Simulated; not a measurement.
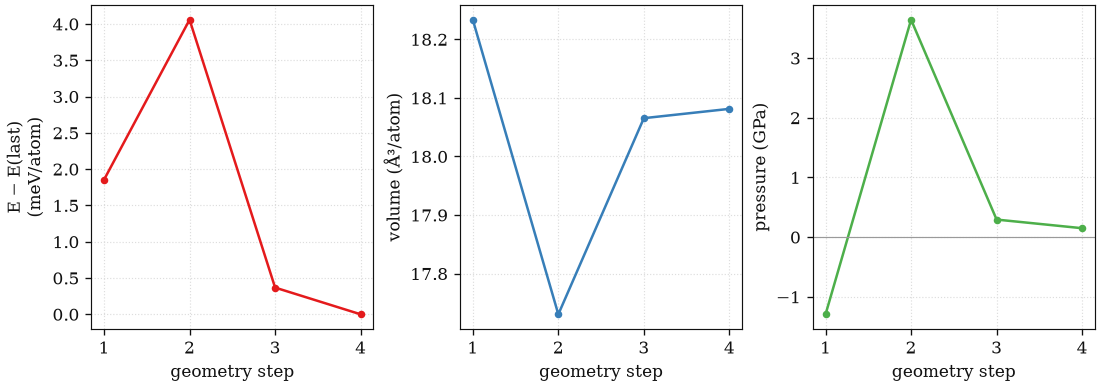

Simulated data, not a measurement (program: the program).

History of a geometry optimisation. Atoms and cell relax. A closing SCF on a freshly chosen basis isn't drawn.

```
crystal:
  lattice:
    - [2.3112227523, 1.3343850782, 0.9853638792]
    - [-2.3112227523, 1.3343850782, 0.9853638792]
    - [0.0, -2.6687701564, 0.9853638792]
  atoms:
    - { symbol: Nb, position: [0.5, 0.5, 0.5] }
basis:
  ecutwfc: 420
kpoints:
  mp_grid: { grid: [9, 9, 9] }
hamiltonian:
  xc: pbe
scf:
  occupations: { method: gaussian, width: 0.1 }
  lower_state_search: "off"
output:
  forces: true
  stress: true
  eigenvalues: true
relax:
  adjacent_minimum: "off"
  f_tol: 0.04
  max_steps: 70
  cell: { stress_tol: 0.4 }
```

**How did it end, and what did it gain?**

The optimisation met its thresholds at geometry 4, counting the start as the first. The energy fell by about 1.9 meV/atom from the first step to the last. Step 2 went uphill and was rejected by the line search. All forces vanish by symmetry, so only the cell moves.

**What happens to the cell?**

The volume shrinks from 18.23 to 18.08 Å³ per atom (−0.8 %), overshooting to 17.73 at step 2, as the pressure goes from −1.3 GPa to 0.15 GPa. The start was expanded.

Cost: the PBE cell relaxation behind this took 8.8 s of wall time on one thread (processor not recorded). The program was a development build.
